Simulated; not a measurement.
# Liquid Be₁₃.₃F₅₈.₃La₁.₇Li₂₆.₇ at 1073 K: density of states

Liquid Be₁₃.₃F₅₈.₃La₁.₇Li₂₆.₇ at 1073 K. The cell, 120 atoms, is a snapshot of molecular dynamics with a machine-learned potential. Computed with r²SCAN (a plane-wave cutoff of 500 eV and the Γ point alone). The curves show what each element contributes.

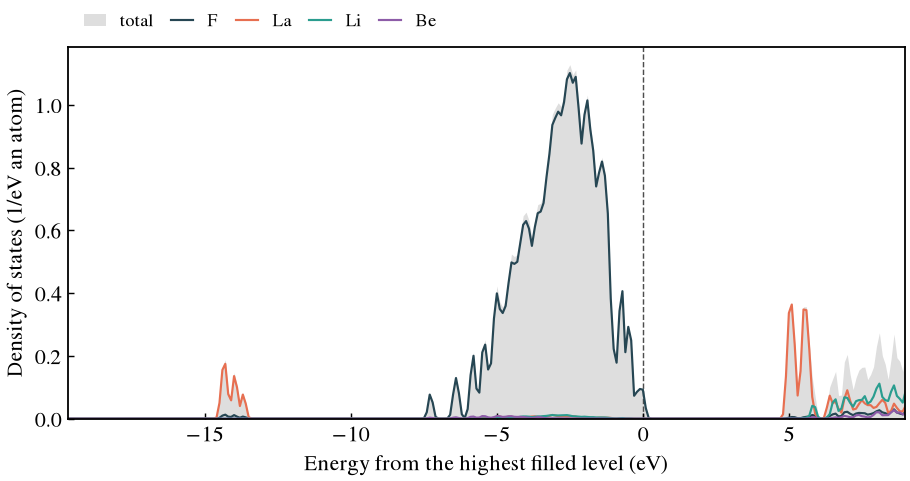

Filled and empty levels are 5.0 eV apart. Only the Γ point was run; other k-points may narrow this a little. The uppermost 1.5 eV of filled states are almost all F p. The first empty states are La 4f, which r²SCAN puts too low; in reality La 5d states lie below them. Above the gap the curves fall short of the total, since atomic orbitals describe the empty states only in part. The group between −14.5 and −13.5 eV holds 6 electrons a lanthanum atom: the La p shell. Gaps from r²SCAN are as a rule too small. Another cell of the same composition would give somewhat different levels, above all at the edges of the gap, where single levels can stand apart from the rest.

Cost of the run (SCF and DOS, r2SCAN, Li16LaBe8F35, 120 atoms, k-mesh 1×1×1, cutoff 500 eV): 34 s of wall time on 8 threads of Arm Neoverse V2, shared host.
